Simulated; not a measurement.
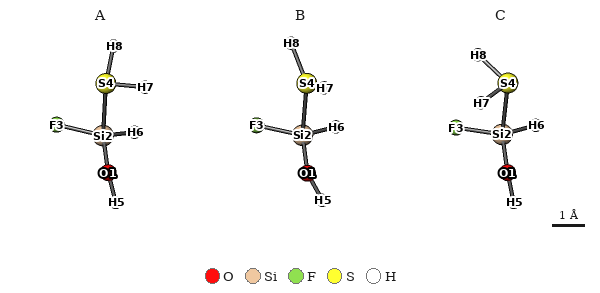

3 geometries from a converged minimum-energy path of SiH4SOF (charge +1), shuffled. A ball-and-stick model, seen from a free direction.

Theory: RKS LDA/6-31G*. Settings: 5 movable images; climbing image; force threshold 0.03 eV/Å; iteration limit 60; starting path by image-dependent pair potential.

Q: Which of them lies highest in energy?

A: B. In order along the path, whose images run from 0 to 6: C (image 0, 0.00 eV), B (image 3, +0.68 eV), A (image 5, +0.09 eV). The motion is an umbrella inversion at S4. No bond forms or breaks between the ends. Among the angles between lasting bonds that change up to the highest image: Si2–S4–H7 94.8° → 125.0°, Si2–S4–H8 100.1° → 127.2°.

Wall-clock times: LDA/6-31G* vibrational analysis, 50 s; LDA/6-31G* path search (8 atoms), 1.7 min. They ran on one thread of Arm Neoverse V1. This isn't a like-for-like benchmark. The hosts were shared, and the program was a development build.
